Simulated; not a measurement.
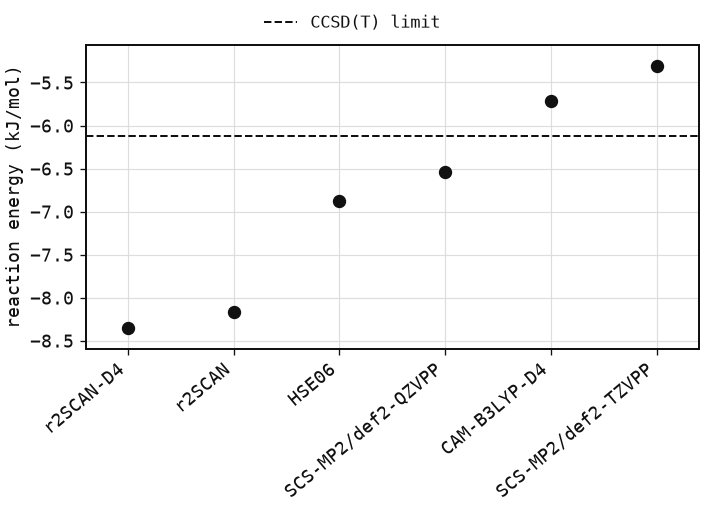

Electronic reaction energy of C₂H₅ClSi (CC[Si]Cl) [singlet] + SiH₄S₂ (S[SiH2]S) → CH₆S₂Si (CS[SiH2]S) + CH₃ClSi (C[Si]Cl) [singlet] (SMILES in brackets) at several levels (functionals in def2-TZVPP unless a basis is named), isolated molecules at PBE0-D4 triple-zeta geometries, minima by their frequencies, no zero-point or thermal terms. The line is frozen-core CCSD(T) at the basis limit (MP2 extrapolated from triple and quadruple zeta, plus CCSD(T) less MP2 in a smaller set). No dispersion term is added to r2SCAN and HSE06. The distance of SCS-MP2/def2-QZVPP and SCS-MP2/def2-TZVPP to the limit includes basis error.

**What do zero-point energy and temperature add?**

Zero-point change 2.6 kJ/mol; at 298.15 K and 1 bar the CCSD(T) limit plus thermal terms gives an enthalpy of reaction of −3.0 and a free energy of −1.9 kJ/mol (harmonic PBE0-D4 modes, ideal gas).

**What range do the values span, the line included?**

From −8.4 kJ/mol (r2SCAN-D4) to −5.3 kJ/mol (SCS-MP2/def2-TZVPP).

Caveats: one conformer of each flexible molecule.
